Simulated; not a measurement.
C₄H₄ClF: several calculations on one system

Part 1: Relaxation

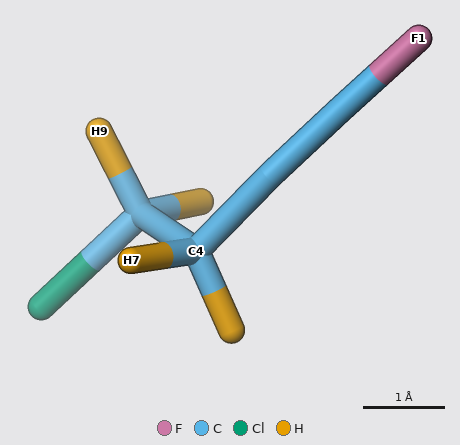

Starting structure of C4H4ClF. The picture is a stick view, seen from a free direction.

The run was meant to prepare an end point of a later path (hydrogen shift) calculation, from a guessed geometry; whether the relaxed structure still is that end point isn't judged here.

Theory: RKS PBE/cc-pVDZ.

The input:
```yaml
crystal:
  periodic: [false, false, false]
  atoms:
    - { symbol: F, position_ang: [1.5488, -3.0102, 1.5138] }
    - { symbol: C, position_ang: [0.8733, -2.0102, 0.7972] }
    - { symbol: C, position_ang: [0.2873, -1.1476, 0.1562] }
    - { symbol: C, position_ang: [-0.2887, -0.0897, -0.6049] }
    - { symbol: C, position_ang: [-0.205, 1.2521, 0.0486] }
    - { symbol: Cl, position_ang: [-1.0385, 2.5346, -0.8791] }
    - { symbol: H, position_ang: [-1.3989, -0.351, -0.691] }
    - { symbol: H, position_ang: [0.089, -0.0527, -1.6232] }
    - { symbol: H, position_ang: [-0.6334, 1.2771, 1.1153] }
    - { symbol: H, position_ang: [0.8491, 1.5464, 0.17] }
basis:
  gaussian: { orbitals: cc-pVDZ }
hamiltonian:
  xc: pbe
relax:
  f_tol: 0.02
  max_steps: 50
output:
  orbitals: {}
```

Run as
```bash
dft run input.yaml --threads 2 --pin off --max-ram 3072MiB --backend cpu --events-out ev --progress --plain --runs-dir out
```

> What does the optimiser find from here?

After 5 geometry steps the energy has fallen by 39.1 kJ/mol. The largest force component goes from 2.8 to 0.0094 eV/Å. The largest move after the best rigid fit is that of F1, 0.094 Å. Largest moves by element: F 0.094 Å, C 0.059 Å, H 0.046 Å, Cl 0.033 Å. Near-neighbour distances that change, for instance: F1–C2 1.404 → 1.294 Å, C5–H9 1.150 → 1.106 Å, C3–C4 1.425 → 1.464 Å, C4–C5 1.495 → 1.534 Å. Among the angles between lasting bonds that change: C3–C4–H7 105.2° → 110.3°, H9–C5–H10 104.4° → 109.2°, C3–C4–C5 114.2° → 111.0°.

Step by step:

```csv
step,"E − E(0), kJ/mol","largest force component, eV/Å"
0,0.00,2.8080
1,-32.32,1.4002
2,-38.21,0.6968
3,-38.99,0.0546
4,-39.03,0.2256
5,-39.09,0.0094
```

Final geometry:

```xyz
10

F     1.5081   -2.9252    1.5083
C     0.9055   -2.0130    0.8162
C     0.3299   -1.1697    0.1498
C    -0.3429   -0.1135   -0.6088
C    -0.1869    1.2454    0.0858
Cl   -1.0204    2.5500   -0.8563
H    -1.4232   -0.3470   -0.7187
H     0.0757   -0.0507   -1.6356
H    -0.6400    1.2364    1.0949
H     0.8773    1.5360    0.1672
```

The end point in the same view:

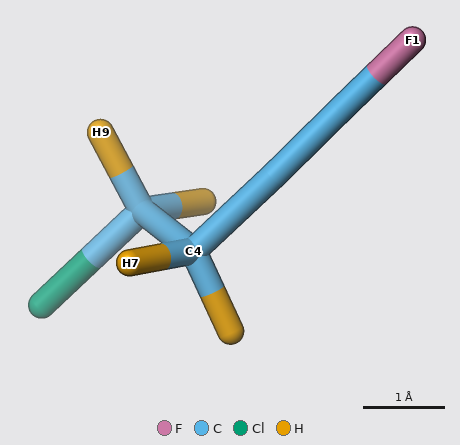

Part 2: Relaxation

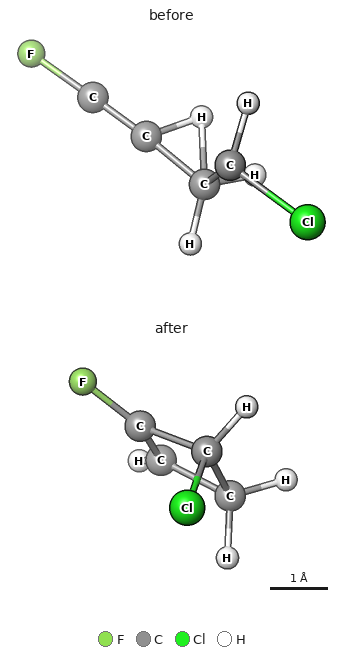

The structure of C4H4ClF before (top) and after (bottom) a relaxation, at one scale.

A ball-and-stick model, seen from a free direction.

The run was meant to prepare an end point of a later path (hydrogen shift) calculation, from a guessed geometry; whether the relaxed structure still is that end point isn't judged here.

The calculation used RKS PBE/cc-pVDZ.

Input file:
```yaml
crystal:
  periodic: [false, false, false]
  atoms:
    - { symbol: F, position_ang: [1.5488, -3.0102, 1.5138] }
    - { symbol: C, position_ang: [0.8733, -2.0102, 0.7972] }
    - { symbol: C, position_ang: [0.2873, -1.1476, 0.1562] }
    - { symbol: C, position_ang: [-0.2887, -0.0897, -0.6049] }
    - { symbol: C, position_ang: [-0.205, 1.2521, 0.0486] }
    - { symbol: Cl, position_ang: [-1.0385, 2.5346, -0.8791] }
    - { symbol: H, position_ang: [-1.3989, -0.351, -0.691] }
    - { symbol: H, position_ang: [0.089, -0.0527, -1.6232] }
    - { symbol: H, position_ang: [-0.6334, 1.2771, 1.1153] }
    - { symbol: H, position_ang: [-0.78716, -1.0917, 0.33087] }
basis:
  gaussian: { orbitals: cc-pVDZ }
hamiltonian:
  xc: pbe
relax:
  f_tol: 0.02
  max_steps: 50
```

Launched with:
```bash
dft run input.yaml --threads 2 --pin off --max-ram 3072MiB --backend cpu --events-out ev --progress --plain --runs-dir out
```

> Describe what moved and what it gained.

After 24 geometry steps the energy has fallen by 7.720 eV. Largest force component: 5.2 eV/Å at the start, 0.01 eV/Å at the end. The atom that moves furthest after the best rigid fit is Cl6 (2.23 Å). Largest moves by element: Cl 2.23 Å, F 1.99 Å, H 1.74 Å, C 1.31 Å. Near-neighbour distances that change, for instance: C2–C5 3.516 → 1.500 Å, C4–H10 1.459 → 2.415 Å, C2–C4 2.647 → 2.073 Å, C3–C5 2.452 → 2.126 Å. New bonds form, among them: C2–C5 (3.52 → 1.50 Å). Bond angles that change, for instance: C2–C3–C4 175.2° → 92.0°, C4–C3–H10 69.5° → 133.2°, F1–C2–C3 179.1° → 134.6°. Among other motions, torsion angles change about C4–C5 by about 55°. Cost: 54 s on 2 threads of AMD EPYC 7R13 Processor (Zen 3), with other jobs on the host, peak memory 0.17 GiB.

Part 3: Path

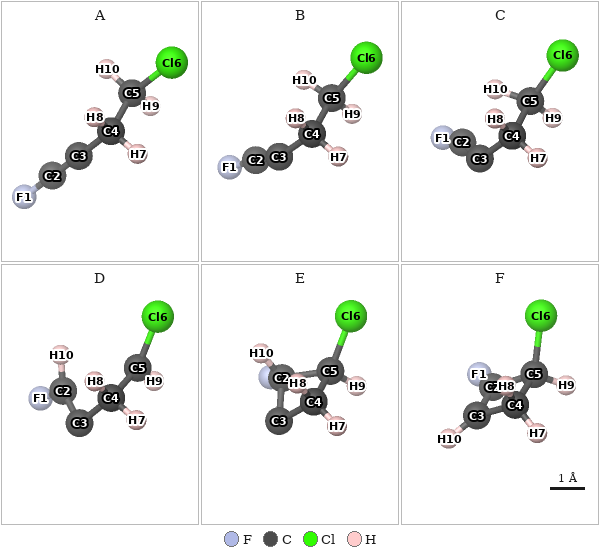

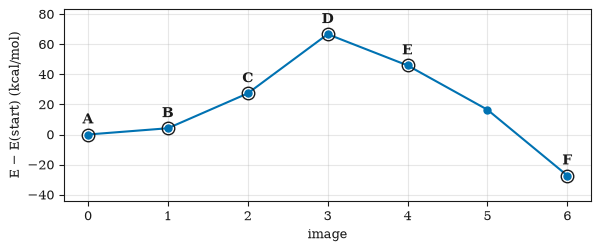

A search for the minimum-energy path of C4H4ClF by the nudged elastic band. Images are numbered from 0 (start) to 6 (end). Frames A to F are images 0, 1, 2, 3, 4, 6. Style: ball-and-stick. Shown from a free direction.

Theory: RKS PBE/cc-pVDZ. Settings: 5 movable images; climbing image; force threshold 0.05 eV/Å; iteration limit 60; starting path through a guess of the saddle point.

Question: Read off the barrier and say what moves.

Answer: The highest point, image 3, lies 66.7 kcal/mol above the start and 93.9 kcal/mol above the end; the end is at −27.3 kcal/mol relative to the start. Breaking: C5–H10 (1.11 → 2.41 at the top → 3.22 Å). Forming: C2–C5 (3.51 → 2.49 at the top → 1.50 Å), C3–H10 (2.76 → 2.20 at the top → 1.10 Å). The band converged in 31 iterations, with a climbing image at the top. At the top, the vibrational analysis gives one imaginary mode (250i cm⁻¹), as a transition state must have.

The run took 3.7 min on 2 threads of AMD EPYC 7R13 Processor (Zen 3), with other jobs on the host, peak memory 0.25 GiB.
